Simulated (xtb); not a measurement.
# GFN2-xTB run of doublet B2PH3SO+

Aim: a geometry optimisation of doublet B2PH3SO+. 

The calculation is run with xtb 6.7.1.

8 further runs of the same task are left out: 3 that didn't finish, 5 set aside as unsound or not needed.

**1. Starting point**

B2PH3SO+: 8 atoms, total charge +1, spin state doublet. As SMILES of the parent species, `B1OBSP1`. The coordinates come from a PBE0-D4/def2-TZVP relaxation. This is one conformer, not always the lowest. That shape belongs to the parent species and isn't relaxed for this state. The run starts from this shape.

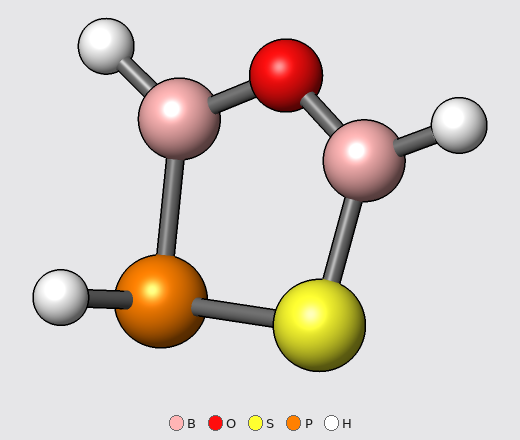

Viewed from a chosen angle; boron pink, oxygen red, sulfur yellow, phosphorus orange, hydrogen white.

**2. A structure relaxation at GFN2-xTB**

start.xyz reads:

```xyz
8
start
B     -0.543500     0.925000     0.366900
O      0.785500     0.716800     0.574000
B      1.403800    -0.345600    -0.052500
S      0.410500    -1.417600    -1.096800
P     -1.355800    -0.225200    -0.950400
H     -1.118600     1.785400     0.962000
H      2.569500    -0.536500     0.094500
H     -2.059300    -0.959600     0.046400
```

Run with:

```bash
xtb start.xyz -o lax --gfn 2 --molden -c 1 -u 1 > xtb.out 2> xtb.err
```

Log:

```text
* xtb version 6.7.1
[...]
          :  # basis functions                  35          :
[...]
          :  # electrons                        25          :
[...]
          :  Hamiltonian                  GFN2-xTB          :
[...]
          :  net charge                          1          :
          :  unpaired electrons                  1          :
[...]
   *** convergence criteria satisfied after 15 iterations ***
[...]
   *** GEOMETRY OPTIMIZATION CONVERGED AFTER 12 ITERATIONS ***
[...]
   *** convergence criteria satisfied after 3 iterations ***
[...]
         ::                     SUMMARY                     ::
         :::::::::::::::::::::::::::::::::::::::::::::::::::::
         :: total energy             -13.471490125200 Eh    ::
         :: gradient norm              0.000953560932 Eh/a0 ::
         :: HOMO-LUMO gap              2.406597617872 eV    ::
         ::.................................................::
         :: SCC energy               -13.562170697879 Eh    ::
         :: -> isotropic ES            0.145958598680 Eh    ::
         :: -> anisotropic ES         -0.004334940770 Eh    ::
         :: -> anisotropic XC          0.000796041661 Eh    ::
         :: -> dispersion             -0.005113038102 Eh    ::
         :: repulsion energy           0.090680572679 Eh    ::
         :: add. restraining           0.000000000000 Eh    ::
         :: total charge               1.000000000000 e     ::
         :::::::::::::::::::::::::::::::::::::::::::::::::::::
[...]
        13        1.0000           -0.5697066             -15.5025 (HOMO)
        14                         -0.4812657             -13.0959 (LUMO)
[...]
     #   Z          covCN         q      C6AA      α(0)
     1   5          2.725     0.320    16.746     6.857
     2   8          1.622    -0.226    17.785     5.692
     3   5          2.726     0.350    16.369     6.779
     4  16          1.830     0.021   140.197    19.929
     5  15          2.942     0.309   147.274    21.803
     6   1          0.942     0.037     2.482     2.463
     7   1          0.942     0.019     2.750     2.592
     8   1          0.977     0.170     1.262     1.755
[...]
molecular dipole:
                 x           y           z       tot (Debye)
 q only:       -1.153      -0.381      -0.476
   full:       -1.039      -0.371      -0.384       2.968
molecular quadrupole (traceless):
[...]
          | TOTAL ENERGY              -13.471490125200 Eh   |
          | GRADIENT NORM               0.000953560932 Eh/α |
          | HOMO-LUMO GAP               2.406597617872 eV   |
           -------------------------------------------------
[...]
```

Standard error:

```text
normal termination of xtb
```

It also wrote xtbopt.xyz:

```text
8
 energy: -13.471490125200 gnorm: 0.000953560932 xtb: 6.7.1 (unknown-commit)
B           -0.46107231388492        1.01003399249433        0.48356031223050
O            0.82554777969555        0.75463476775058        0.49208515581117
B            1.46451291829888       -0.28706588470503       -0.05396722419289
S            0.32393870735879       -1.53085519021230       -0.82917508956558
P           -1.31367049559263       -0.28526897692160       -0.72538774457174
H           -1.00289761467083        1.86572028936709        1.05050390184301
H            2.61544788869197       -0.43397490569576       -0.04259834143221
H           -2.35970686989683       -1.15052409207733       -0.43092097012231
```

Wall time 0.075 s (1 thread of Arm Neoverse V2, shared host).

Step by step:

```tsv
step	energy from the first frame kept (eV)
0	0.0000
1	-0.2560
2	-0.3643
3	-0.4215
4	-0.4445
5	-0.4543
6	-0.4591
7	-0.4633
8	-0.4656
9	-0.4676
10	-0.4682
11	-0.4684
```

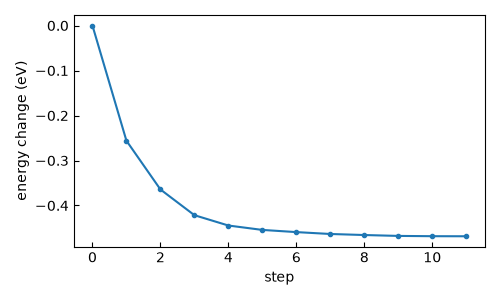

Energy along the run.

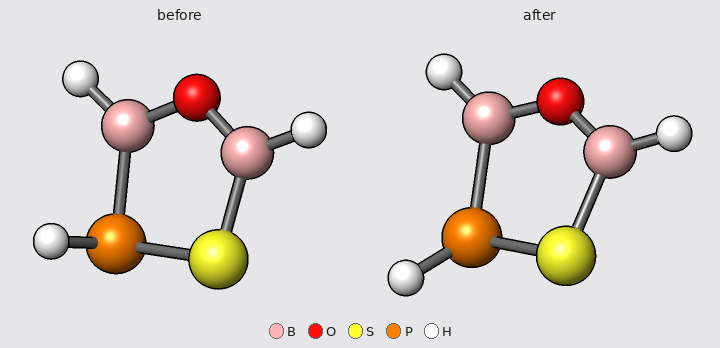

Before and after, at one scale.

After the run. Bond lengths: B1–O2 1.312 Å, O2–B3 1.339 Å, B3–S4 1.857 Å, B1–P5 1.966 Å, S4–P5 2.060 Å, B1–H6 1.161 Å, B3–H7 1.160 Å, P5–H8 1.389 Å. Some angles: B1–O2–B3 128.1°, O2–B1–P5 107.5°, O2–B3–S4 113.5°, B3–S4–P5 93.6°, B1–P5–S4 94.9°, O2–B1–H6 126.7°, P5–B1–H6 125.7°, O2–B3–H7 124.6°, S4–B3–H7 121.9°, B1–P5–H8 127.3°.

**3. Results**

At GFN2-xTB:

| quantity | value |
| --- | --- |
| total energy at the end | -13.47149 Eh |
| HOMO energy (partly filled) | -15.50 eV |
| LUMO energy | -13.10 eV |
| dispersion energy | -13.42 kJ/mol |
| mean polarisability (D4 model) | 67.9 bohr³ |

At the final geometry: Bond lengths: B1–O2 1.312 Å, O2–B3 1.339 Å, B3–S4 1.857 Å, B1–P5 1.966 Å, S4–P5 2.060 Å, B1–H6 1.161 Å, B3–H7 1.160 Å, P5–H8 1.389 Å. Some angles: B1–O2–B3 128.1°, O2–B1–P5 107.5°, O2–B3–S4 113.5°, B3–S4–P5 93.6°, B1–P5–S4 94.9°, O2–B1–H6 126.7°, P5–B1–H6 125.7°, O2–B3–H7 124.6°, S4–B3–H7 121.9°, B1–P5–H8 127.3°. The optimisation took 12 steps and changed the energy by -0.468 eV. Mulliken charges run from -0.23 on O2 to +0.35 on B3.
